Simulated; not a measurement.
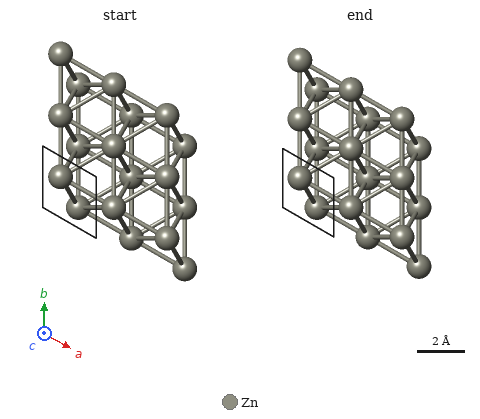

The structure of a crystal of Zn (built on the hcp type) before (left) and after (right) a relaxation, at one scale.

A ball-and-stick model of the cell of the calculation, repeated 3 × 3 × 1 with one cell outlined, seen along the c axis.

Computed with DFT LDA, scalar-relativistic, plane waves, PAW. Settings: plane-wave cutoff 600 eV; k-point mesh 18 × 18 × 8; occupations gaussian; smearing width 0.05 eV; no spin polarisation; cell and atoms relaxed; force threshold 0.01 eV/Å; at most 60 steps.

What changed between the two?

Answer. The energy falls by 94.1 meV per cell of the calculation in 6 accepted moves (7 points after the start). All forces vanish by symmetry, so only the cell relaxes. The pressure goes from −8.56 to −0.05 GPa. At 1 point the geometry stayed and the basis and grid were re-selected for the new cell (energy shift of 0.5 meV per cell of the calculation at most each time). The atoms keep their places relative to the cell (all moves are under 0.005 Å). Cell: a = b 2.660 → 2.553 Å (−4.0 %), c 4.937 → 4.843 Å (−1.9 %). Volume −9.6 %. Among the contacts that change: Zn–Zn 2.660 → 2.553 Å, Zn–Zn 2.907 → 2.835 Å. The space group stays P6_3/mmc (No. 194).

Cost: the LDA cell relaxation behind this (2 atoms in its input) took 12 s of wall time on 4 threads (processor not recorded). The program was a development build.
